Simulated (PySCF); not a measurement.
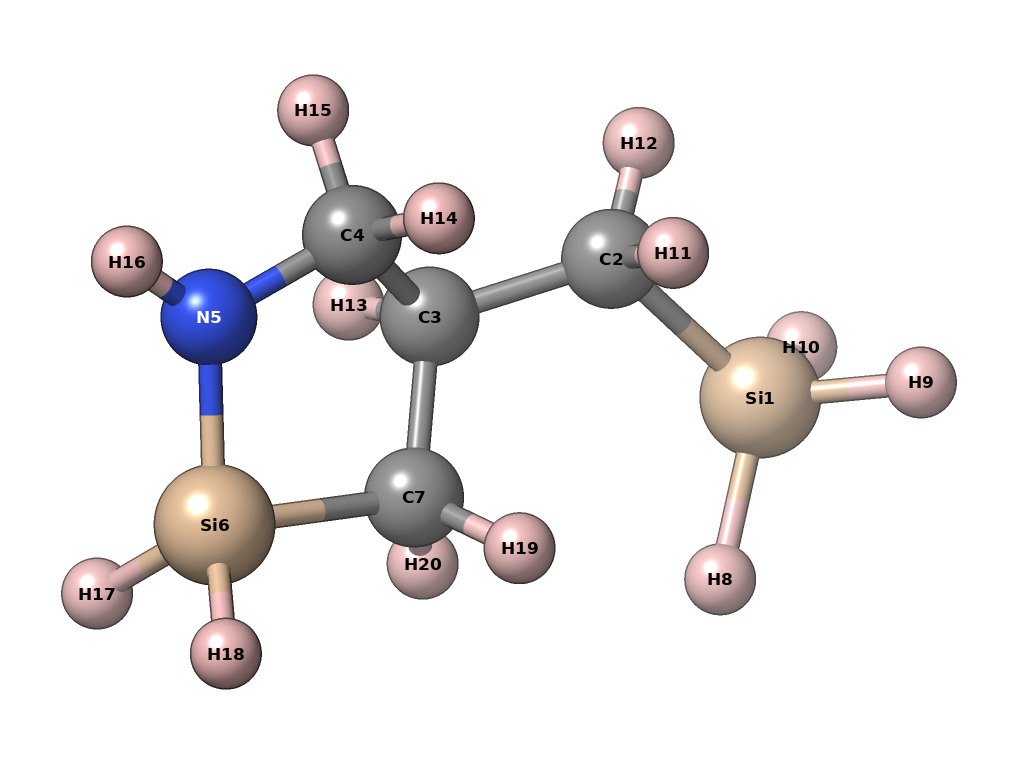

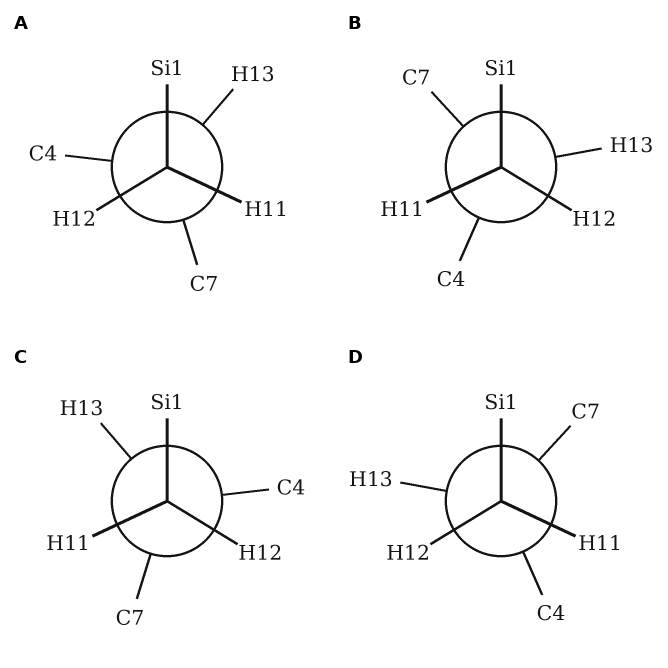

Distant atoms are faded towards the background colour. Bonds that would overlap in a projection are set slightly apart. Geometry: a frame of a GFN2-xTB molecular-dynamics simulation, not a minimum.

Question: Which Newman projection shows the view along C2–C3, with C2 in front?

Answer: D. The torsion angle Si1–C2–C3–C4 is 156°, antiperiplanar (anti).

Run time: the PBE0/pcSseg-1 NMR shielding run behind this (20 atoms in its input) took 77 s on one thread (processor not recorded).
